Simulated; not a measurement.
# C_i (4-fold void) (−3) in a 54-atom cell of SiC (F-43m), part 2 of 2

Aim: the structure, spin and electronic states of C_i (4-fold void) in SiC (F-43m) with charge −3. The model is a cell of 54 host atoms with 1 C put in.

Plane-wave PAW DFT, r2SCAN; relaxation and single points of a defect supercell at fixed charge in a uniform background.

So far: The starting structure; Relaxation, r2SCAN.

## Step 2: Relaxation, r2SCAN (continued)

Level of this step: plane-wave PAW DFT, r2SCAN; relaxation of all atoms of a defect supercell at fixed charge in a uniform background; PAW set soft_1.

Step by step:

```
step  energy less that of the first step (eV)  largest force component (eV/Å)
   1                                   0.0000                          3.7803
   2                                  -2.3653                          2.5615
   3                                  -3.6125                          0.9019
   4                                  -3.9631                          1.2529
   5                                  -4.0506                          2.2650
   6                                  -4.3756                          1.5526
   7                                  -4.5623                          0.5043
   8                                  -4.5889                          0.0664
   9                                  -4.5930                          0.0933
  10                                  -4.6068                          0.4786
  11                                  -4.3283                          1.9769
  12                                  -4.7189                          0.6400
  13                                  -4.7548                          0.7835
  14                                  -4.9049                          1.0569
  15                                  -5.1178                          0.8468
  16                                  -5.0048                          1.3612
  17                                  -5.2805                          0.3516
  18                                  -5.3430                          0.1697
  19                                  -5.3106                          0.2852
  20                                  -5.3516                          0.1120
  21                                  -5.3542                          0.0428
  22                                  -5.3545                          0.0114
```

Relaxation steps 11, 16, 19 were tried and not accepted.

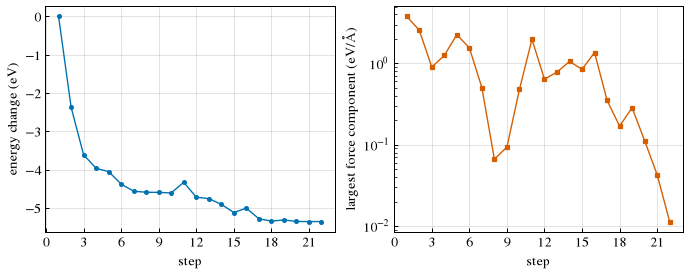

Energy and largest force along the relaxation.

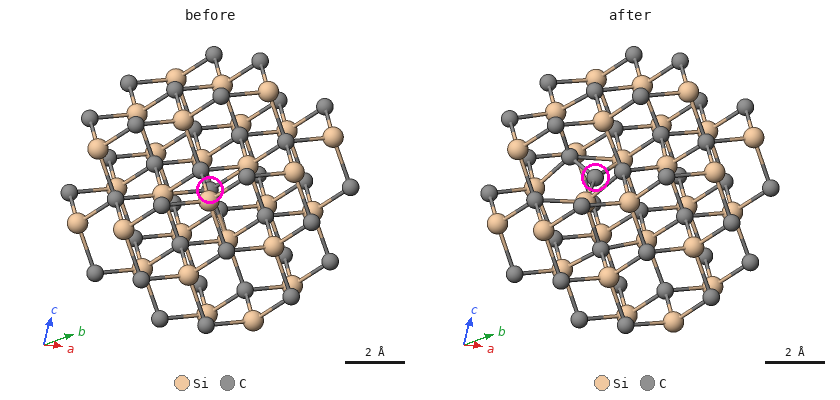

Before and after: the atoms that start within 5 Å of the centre. C55, which moves most, is ringed if it is among them.

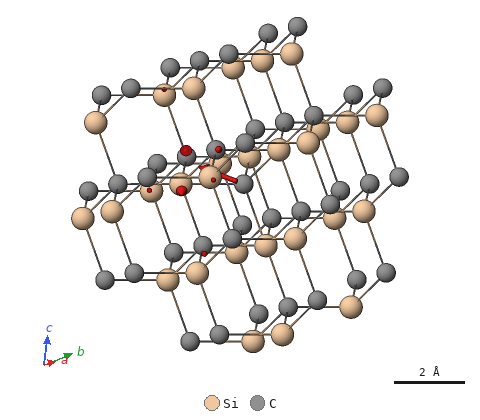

Displacements in the relaxation from the typed sites near the centre, scaled, the mean shift taken out; the longest in the cell stands for 1.25 Å.

The atoms that moved most (Å, from the sites as typed, ahead of the random displacement, the mean shift of all atoms taken out):

```
atom      dx      dy      dz  length
 C55  -0.145   0.195  -1.227   1.251
 C16   0.246  -0.271  -0.331   0.493
Si33  -0.225   0.233   0.303   0.444
 C34  -0.006   0.124   0.126   0.177
 C32  -0.116   0.005   0.114   0.163
Si15   0.013  -0.062  -0.064   0.090
Si17   0.052  -0.035  -0.057   0.084
Si51  -0.019   0.040   0.066   0.079
```

The largest force component ends at 0.0114 eV/Å, within the tolerance of 0.02 eV/Å. The energy fell by 5.35 eV, counted from the randomly displaced start.

Neighbours of C55 at the end:

```
atom  distance (Å)
 C16         1.419
Si33         1.683
 Si3         1.808
 C34         2.508
 C32         2.540
Si17         2.606
Si15         2.666
  C4         2.705
  C2         2.731
Si21         2.757
```

Among the bonds that opened: C16–Si33 1.89 to 2.82 Å.

Among the atoms that came to bonding distance: C16–C55 1.42 Å (from 2.18).

## Step 3: Levels and charges at this geometry

This run also reports how far each state near the gap is spread, and the spin density at the nuclei.

qm3_M1.point/input.yaml

```yaml
crystal:
  checkpoint: "../qm3_M1.relax.run"
  host: checkpoint
total_charge: -3
basis:
  ecutwfc: 500
  xc_grid: 2
hamiltonian:
  xc: r2scan
  pseudopotentials: { kind: paw, paw: { folder: soft_1 } }
kpoints:
  mp_grid: { grid: [2, 2, 2], shift: [0.5, 0.5, 0.5] }
magnetization:
  spin_polarized: true
  initial_magnetization: 1
  spin_locking: { lock_magnetization: hard }
scf:
  occupations: { method: fixed }
  max_iter: 100
output:
  forces: true
  eigenvalues: true
  charged_corrections:
    epsilon: 7.06
    static_epsilon: 10.43
    defect_position: [0.25, 0.916667, 0.25]
  eigenstates: { localisation: true }
  populations: true
  efg: {}
checkpoint:
  read: "../qm3_M1.relax.run"
  write: "../qm3_M1.point.run"
  compress: false
  write_wavefunctions: false
  write_every: 100000
```

Command:

```bash
> dft run input.yaml --threads 4 --pin off --max-ram 7536MiB --backend cpu --events-out ev --progress --plain --runs-dir out
```

Numbers of over 12 decimals in the logs are rounded to 6 here.

The log of the run:

```text
[...]
crystal.checkpoint: the structure is that of <dir>, a `relax` run, at its step 22: its result, under r2scan at a charge of -3 e; 55 atoms read, 0 with a starting moment; crystal.structure_sha256 for this input is
[...]
Crystal: 55 atoms, lattice volume = 558.142 Å³
Basis set: ecut = 500 eV, 14163 PW (Γ), exchange–correlation on 144×144×144 points (8 copies of the dense FFT grid, shifted against one another)
Bands: 167, of which v1, the nominal top of the filled ones, is band 112 counted from 1 (111 counted from 0)
Symmetry: 1 space group operations
[...]
k-points: 4 of 8 (time reversal used)
[...]
Stability of the state it starts from, as read at its close in the collinear treatment: not read, because the mixer in use, unlike msr1, does not test its closes by its own steps (another_mixer); its run was given moments
Starting moments: Σ|m| = 1 μB on 55 of 55 sites; this step starts from the density that it was given
[...]
SCF iter   1: F=—  HF=-24275.005305 eV  |F-HF|=—  |Δ(HF+E_count)|=         —  Δρ=1.50e-6 (↑1.49e-6 ↓1.50e-6)  dr2=3.73e-8  dr2_τ=1.66e-10  dr2_m=1.69e-11  M=1.000 μB ∫|m|=1.155 μB  β_m=1.20  ethr=5.30e-11  ⟨swp⟩=3.0  Hψ=3131  notcnv=0
[...]
SCF iter   2: F=-24275.005305 eV  HF=-24275.005305 eV  |F-HF|=7.01e-9  |Δ(HF+E_count)|=   5.25e-9  Δρ=1.12e-6 (↑1.12e-6 ↓1.12e-6)  dr2=2.07e-8  dr2_τ=9.37e-11  dr2_m=1.96e-12  M=1.000 μB ∫|m|=1.155 μB  ethr=1.67e-11  ⟨swp⟩=3.0  Hψ=2272  notcnv=0
SCF 1 converged in 2 iterations: F = -24275.005305 eV  dr2 = 2.07e-8
[...]
this state was not tested for a lower state beside it, because the mixer in use, unlike msr1, does not test its closes by its own steps (another_mixer; see scf.mixing.algorithm and scf.lower_state_search)
SCF converged after 2 iterations
Magnetization: 1.0000 μB (112.0000 up, 111.0000 down)
Absolute magnetization: 1.1574 μB (∫|ρ↑−ρ↓|, with the PAW one-centre terms)
[...]
Per-site moments (μB) at R_I (Å): [(-4.313673152733241e-5, 0.768401), (0.00602734, 0.764294), (-0.00135432, 0.745958), [... 52 left out ...]
Free energy (F): -24275.005305 eV
[...]
Internal energy: -24275.005305 eV  (E = F + TS)
E sigma→0 (E₀):  -24275.005305 eV
Fermi energy:    12.120485 (↑ 12.101023, ↓ 12.120485) eV
[...]
--- Forces (eV/Å), atoms counted from 1 ---
  atom   1  Si     0.00237316     0.00615994     0.00221921
  atom   2  C     -0.00265698    -0.00399148     0.00471159
  atom   3  Si     0.00109590    -0.00089723     0.00229379
  atom   4  C      0.00023393     0.00363921    -0.00060831
  [... 14 atoms left out ...]
  atom  19  Si     0.00248612    -0.00416379    -0.00245920
  atom  20  C     -0.00352449    -0.00007622    -0.00082718
  atom  21  Si     0.00321350    -0.00486456     0.00001749
  [... 10 atoms left out ...]
  atom  32  C      0.00568150     0.00329842    -0.00616170
  atom  33  Si     0.00452883    -0.00666731    -0.00584345
  atom  34  C     -0.00146999    -0.00106948    -0.00442768
  [... 20 atoms left out ...]
  atom  55  C     -0.00600387     0.00414483    -0.00769501
  max |Σ_I F_I| component: 2.01e-3 eV/Å
--- PAW observables at the nuclei: V_zz in 10²¹ V/m², potentials from the cell's mean, atoms counted from 1 ---
  [... 2 lines on atoms farther from the defect left out ...]
  atom   2  C  V_zz =    -0.534229   η = 0.4946   by run symmetry: allowed
            electrostatic potential = -418.897824 V   contact ρ = 865.760426 e/Å³   contact ρ_s (e/Å³): all electrons +0.059783, valence +0.062821
  atom   3  Si V_zz =    -2.719297   η = 0.0942   by run symmetry: allowed
[...]
atom   4  C  V_zz =    -0.623624   η = 0.6084   by run symmetry: allowed
[...]
atom  19  Si V_zz =    +0.933634   η = 0.8452   by run symmetry: allowed
[...]
atom  20  C  V_zz =    -0.107679   η = 0.8178   by run symmetry: allowed
[...]
atom  21  Si V_zz =    +1.106646   η = 0.8280   by run symmetry: allowed
[...]
atom  32  C  V_zz =    -1.586650   η = 0.5938   by run symmetry: allowed
[...]
atom  33  Si V_zz =    -5.141757   η = 0.1090   by run symmetry: allowed
[...]
atom  34  C  V_zz =    -1.620544   η = 0.5844   by run symmetry: allowed
[...]
atom  55  C  V_zz =    +2.788473   η = 0.7802   by run symmetry: allowed
[...]
--- Charged-cell corrections in eV (Makov–Payne, q = -3.000 e, ε = 7.060 of the electrons, 10.430 with the ions) ---
[...]
E_corr1          = +3.219717  (monopole, q²α_M/2εL)
  F Makov-Payne    = n/a  (the rows are of the electrons' constant alone; dft place-levels tells what screens the charge)
[...]
--- Band table (eV; the first three rows and the last of 8) ---
[...]
[... further k-points left out ...]
--- Löwdin populations: 55 sites ---
  site symbol       q [e]    m [muB]
     0     Si      2.9958    -0.0003
     1      C      5.0035     0.0057
     2     Si      2.8951    -0.0120
     3      C      5.0069     0.0066
  [... 14 atoms left out ...]
    18     Si      2.9786    -0.0002
    19      C      5.0014    -0.0004
    20     Si      2.9790     0.0008
  [... 10 atoms left out ...]
    31      C      5.0067     0.0468
    32     Si      2.9998    -0.0208
    33      C      5.0058     0.0312
  [... 20 atoms left out ...]
    54      C      4.6712     0.7221
  spilling = 0.012023 (of n_electrons = 223.000000)
```

Run time: 57 s. Hardware: 4 threads of Arm Neoverse V1, shared host; peak memory 2.8 GiB; 3.7 min of CPU time.

States next to the filling edge at the first k-point, on the run's own zero (eigenstates.tsv). The participation number counts the atoms that a state is spread over, of 55; bands count from 0.

```
spin  band  energy (eV)  occupation  participation  largest share on  share
down   105        8.792        1.00           40.4               C54   0.05
down   106        9.120        1.00           24.3               C55   0.10
down   107        9.305        1.00           39.2               C55   0.05
down   108        9.374        1.00           36.3               C34   0.05
down   109       10.614        1.00            9.5               C16   0.21
down   110       12.120        1.00           48.8              Si33   0.04
down   111       12.281        0.00           49.9              Si41   0.03
down   112       12.427        0.00           46.1               C55   0.04
down   113       12.794        0.00           26.3               C55   0.15
down   114       12.987        0.00           47.3               C55   0.06
down   115       13.194        0.00           41.2               C55   0.06
  up   106        8.999        1.00           19.0               C55   0.14
  up   107        9.268        1.00           41.6                C2   0.04
  up   108        9.327        1.00           39.9               C40   0.05
  up   109       10.480        1.00            9.2               C16   0.23
  up   110       11.254        1.00            4.6               C55   0.44
  up   111       12.101        1.00           48.1              Si33   0.05
  up   112       12.305        0.00           49.5              Si41   0.03
  up   113       12.477        0.00           48.4              Si29   0.03
  up   114       12.910        0.00           50.8               Si5   0.03
  up   115       13.105        0.00           45.9              Si15   0.04
  up   116       13.242        0.00           41.2              Si21   0.05
```

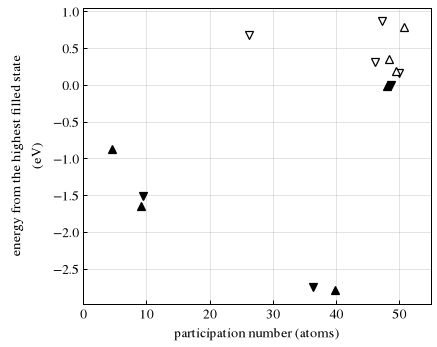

States next to the filling edge at the first k-point: energy against spread. Filled marks are occupied, open marks empty; triangles up and down are the spins.

Under r2SCAN at the first k-point of a 2×2×2 shifted mesh, the highest filled state is spin down, spread over 49 of 55 atoms, and the lowest empty one, 0.16 eV above it, is spin down, spread over 50 of 55 atoms.

Löwdin populations of the atoms near the centre, and their excess over far atoms of the same element, which can also hold differences between inequivalent host sites (the log counts sites from 0):

```
atom  distance from the centre (Å)  electrons  excess
 C55                          1.25      4.671  -0.337
Si19                          1.88      2.979  -0.019
 Si3                          1.88      2.895  -0.102
Si21                          1.88      2.979  -0.018
Si33                          2.02      3.000   0.002
 C20                          2.18      5.001  -0.007
  C2                          2.22      5.004  -0.004
  C4                          2.24      5.007  -0.001
```

The largest moments in the atoms' spheres: C55 0.25, C32 0.04, C34 0.03, Si15 0.02, C16 0.02, Si17 0.02 μB.

Isotropic hyperfine couplings from the contact spin densities (Fermi contact term with core polarisation, no dipolar part), the largest:

```
atom  isotope  distance from the centre (Å)  contact spin density (e/Å³)  A (MHz)
Si17     29Si                          3.67                        0.942   -124.1
Si15     29Si                          3.68                        0.932   -122.8
 C55      13C                          1.25                        0.593     98.9
 C32      13C                          2.30                        0.283     47.1
 C34      13C                          2.31                        0.196     32.7
Si33     29Si                          2.02                       -0.235     31.0
Si51     29Si                          3.68                        0.157    -20.7
Si49     29Si                          3.67                        0.145    -19.1
Si19     29Si                          1.88                        0.135    -17.7
 C52      13C                          4.84                       0.0975     16.2
```

## Step 4: Summary of results

| Quantity | Value |
| --- | --- |
| charge | −3 |
| total moment | 1.00 μB, locked in the input |
| energy gained in the first finished relaxation of this state as set up | 5.35 eV, from the start as set up |
| largest displacement from the places given at the start | 1.25 Å |
| neighbours of C55 | C 1.42, Si 1.68, Si 1.81, C 2.51, C 2.54, Si 2.61 Å |
| highest filled state at the first k-point | spin down, spread over 49 of 55 atoms |
| lowest empty state at the first k-point | 0.16 eV above it, spin down, spread over 50 of 55 atoms |

In words: At charge −3 the cell relaxes by 5.35 eV from its start (a figure that depends in part on that start) in its first finished relaxation; after the last one (r2SCAN) atoms stand up to 1.25 Å from the places given at the start; at the first k-point the highest filled state is spread over 49 of 55 atoms and the lowest empty one lies 0.16 eV above it. The energy fell by 5.354 eV from the randomly displaced start; against the sites as typed, C55 ends farthest off, by 1.25 Å, once the mean shift is taken out. C55 ends 1.25 Å from where it was put, so the defect's name tells the start alone. Limits: r2SCAN makes the gap too small and tends to spread out bound carriers.

[Logs are printed without paths, hosts, clocks, repeated set-up lines and the standing remarks that a program may print on its own settings, such as how far it seeks lower states.]

[Hosts, paths, dates, database ids (printed as entryN), source tags and the programs' standing remarks are cut or masked in the printed files.]

[A defect's name tells the site on which it was built; relaxed atoms can leave that site.]

[For some hosts the program warned that the k-mesh of the response run may be too coarse for force constants and the static dielectric constant; such warnings are not shown here.]
